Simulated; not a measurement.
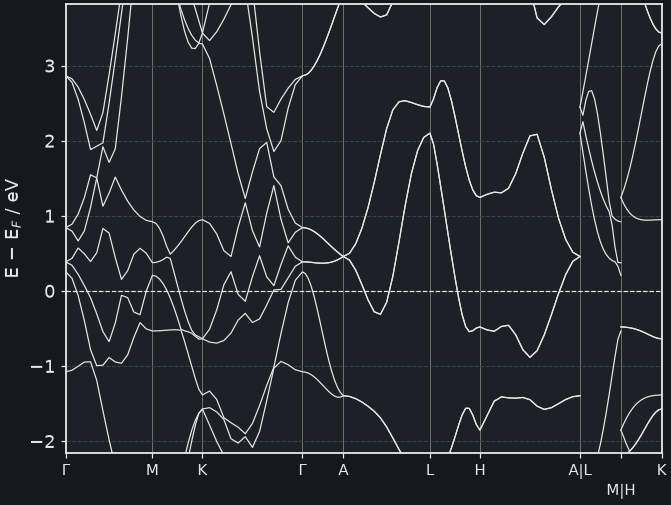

Band structure. Energies are counted from the Fermi level.

Structure: Nb, space group P6_3/mmc (No. 194), 2 atoms in the cell, hcp type.

Method: DFT r2SCAN, scalar-relativistic, plane waves, PAW, no spin polarisation, 16×16×8 k mesh, 600 eV cutoff.

Does this material conduct, going by its bands?

A metal: 3 bands cross the Fermi level along this path.

On which lines of the path do bands cross the Fermi level?

Bands cross the Fermi level on Γ–M, M–K, K–Γ, Γ–A, A–L, L–H and H–A, and not on L–M and H–K.

The r2SCAN single point behind this (2 atoms in its input) needed 53 s on 2 threads (processor not recorded). The program was a development build.
